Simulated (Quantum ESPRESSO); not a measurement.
# Electron bands of arsenene, 1 layer, rectangular cell

Arsenene, 1 layer, rectangular cell, a = 3.611 Å and b = 6.253 Å in the plane. The plot shows bands computed with PBE in Quantum ESPRESSO. Dots are the computed points. Zero is the top of the valence band.

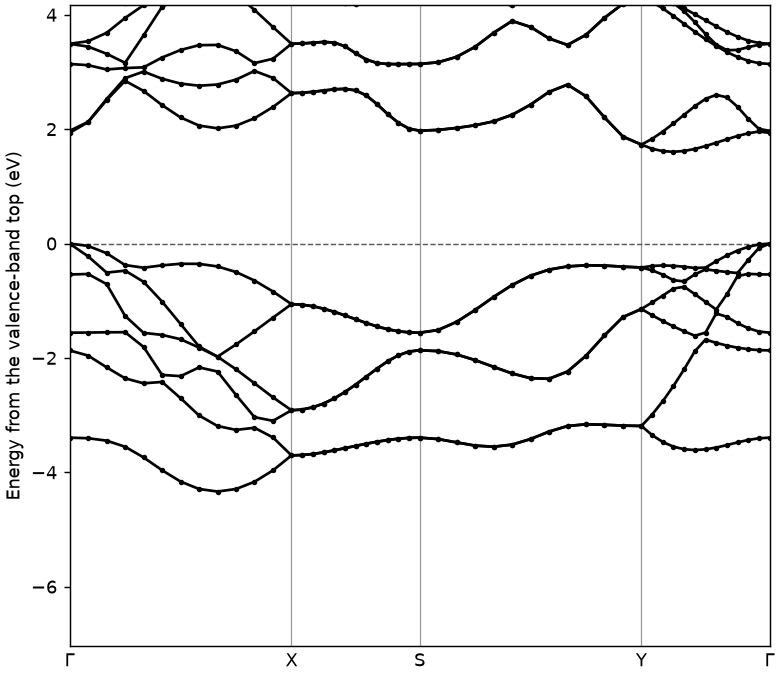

**Where on the path does the valence band peak?** At Γ.

**Where does the lowest empty state lie?** Between Y and Γ (about 25 % of the way from Y).

**Is the gap on this path direct, and how large is it?** Indirect, 1.60 eV; the smallest vertical gap is 1.93 eV.

Gaps from PBE tend to fall short of measured ones, often by a third or more. The run leaves out spin–orbit coupling, which splits some of these bands by up to a few tenths of an eV.

Wall times in the study that this comes from, which may hold more runs than are used here (Quantum ESPRESSO's pw.x, PBE, As, 4 atoms, cutoff 40 Ry), all on 4 MPI ranks of Arm Neoverse V1, shared host:

| run | k-mesh | wall time |
| --- | --- | --- |
| SCF | 8×6×1 | 22 s |
| bands at fixed density | – | 36 s |

Each time is that of one step. Some steps read the files of earlier runs, which need not all be listed here.

[This study's Quantum ESPRESSO runs used version 7.5.]
